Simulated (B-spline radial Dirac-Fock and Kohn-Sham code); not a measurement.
Californium in charge state +3 (Cf³⁺) ([Rn] 5f8 7s1), which is not the ground configuration. Computed with a radial B-spline solver: Dirac–Fock ΔSCF energies in intermediate coupling of the two holes, Coulomb rates, valence shells as spectators.

A figure with this caption is to be made: «The Auger multiplet of an N6 hole with both final holes in O45, lines labelled by the leading pair of holes and J, broadened by 0.30 eV full width. Kinetic energies count from the vacuum level; very weak lines are left out. Lines are named by their largest jj component, which in light atoms can differ from the customary names.» What will it show?

The strongest line is N6-O4O5 J=4 at 203.8 eV (48 % of the multiplet), followed by N6-O4O4 J=2 at 193.6 eV (21 %), N6-O4O5 J=3 at 207.5 eV (8.8 %), N6-O5O5 J=2 at 217.6 eV (7.2 %). The lines shown span 187.6 eV to 219.7 eV.

The computed plot:

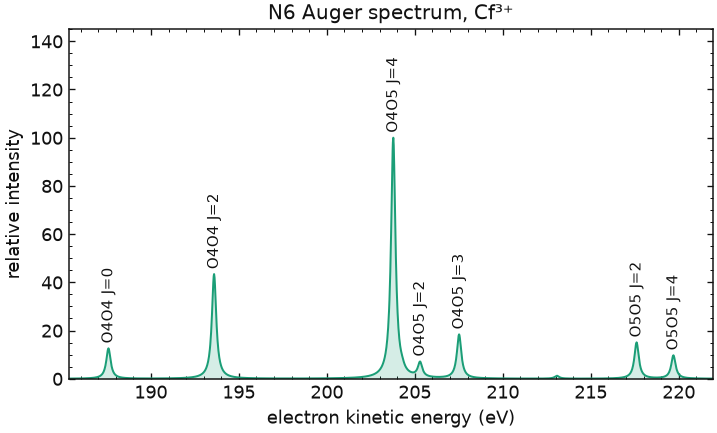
